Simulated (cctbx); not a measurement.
# Bonding in the diffraction of MgO

MgO, hexagonal, space group P6₃mc (No. 186), a = 3.315 Å and c = 5.121 Å. Static structure factors of the conventional cell, from a density by PBE in GPAW (a 550 eV cutoff and 7 × 7 × 4 k-points), are set against those of free spherical atoms at the same places. The cell and the atoms were relaxed with PBE first. The right panel gives the relative changes of the structure factors for X-rays and for electrons, without the weakest reflections.

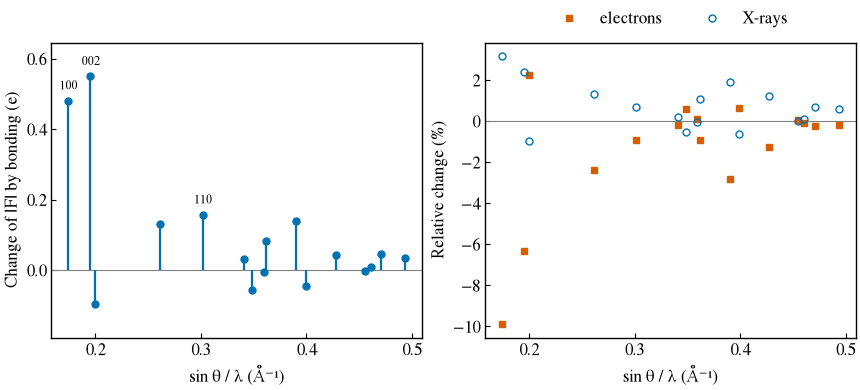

Among the reflections shown the largest change is on 002: |F| goes from 22.80 to 23.34 e, a change of +2.4 %. Past 0.30 Å⁻¹ no reflection shown changes by more than 0.16 e. Bonding rearranges the outer electrons, which are spread out and therefore scatter to small angles alone. Electrons feel the nuclei and the electrons together, and at low angles the two nearly cancel, so the same change of density weighs more: for electrons the structure factor of 100 changes by −9.9 %, for X-rays by 3.2 %.

| reflection | d (Å) | free atoms (e) | crystal (e) | change (e) |
| --- | --- | --- | --- | --- |
| 100 | 2.871 | 15.14 | 15.62 | 0.481 |
| 002 | 2.561 | 22.80 | 23.34 | 0.550 |
| 101 | 2.504 | 9.75 | 9.66 | −0.096 |
| 102 | 1.911 | 9.93 | 10.06 | 0.131 |
| 110 | 1.658 | 22.91 | 23.06 | 0.157 |
| 103 | 1.467 | 15.80 | 15.83 | 0.032 |
| 200 | 1.436 | 10.32 | 10.26 | −0.057 |
| 112 | 1.391 | 16.16 | 16.16 | −0.006 |

MgO normally takes another structure (Fm3̄m).

Unless a measurement is named, the values are calculated.

Wall times in the study that this comes from, which may hold more runs than are used here (MgO), on shared hosts:

| program | run | level | atoms | k-mesh | cutoff | hardware | wall time |
| --- | --- | --- | --- | --- | --- | --- | --- |
| GPAW | SCF and density | PBE | 4 | 7×7×4 | 550 eV | 4 MPI ranks of Arm Neoverse N1 | 14 s |
| cctbx | structure factors | – | – | – | – | 1 thread of Arm Neoverse N1 | 0.45 s |

Each time is that of one step. Some steps read the files of earlier runs, which need not all be listed here.
